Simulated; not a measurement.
# Electron bands of Zr₂CO₂ MXene bilayer

Zr₂CO₂ MXene bilayer; a = 3.313 Å in the plane. The plot shows bands calculated with the PBE functional and spin–orbit coupling (a plane-wave cutoff of 420 eV and 12 × 12 × 1 k-points). Zero is the top of the valence band.

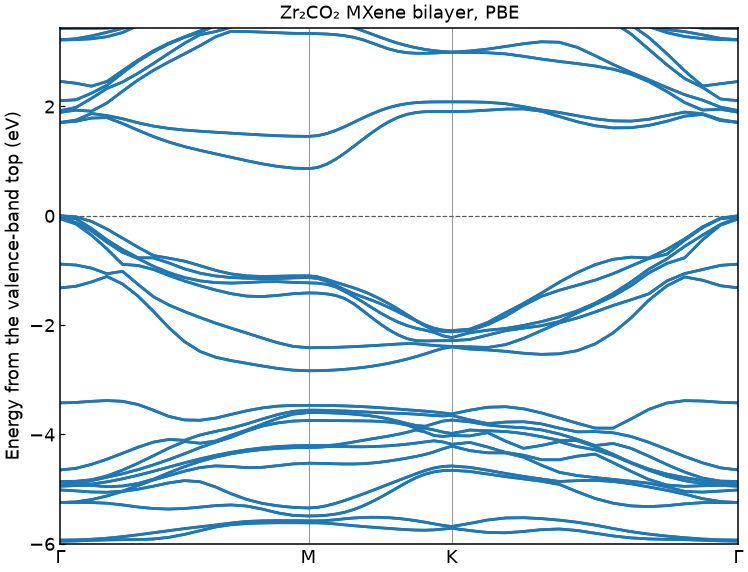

Along this path the valence-band top lies at Γ and the conduction-band bottom at M. That makes an indirect gap of 0.86 eV. Vertical transitions start at 1.71 eV, at Γ. The uppermost set of filled bands, six in number, spans 2.8 eV on these lines. A gap of 0.5 eV parts them from the next set. Gaps from PBE tend to fall short of measured ones, often by a third or more.

| point | highest filled (eV) | lowest empty (eV) | difference (eV) |
| --- | --- | --- | --- |
| Γ | 0.00 | 1.71 | 1.71 |
| M | −1.10 | 0.86 | 1.96 |
| K | −2.10 | 1.91 | 4.01 |

Measured cost: 93 s on 4 threads of AMD EPYC 9R14 (Zen 4), shared host (SCF and bands, PBE, spin-orbit, Zr2CO2, 10 atoms, k-mesh 12×12×1, cutoff 420 eV).
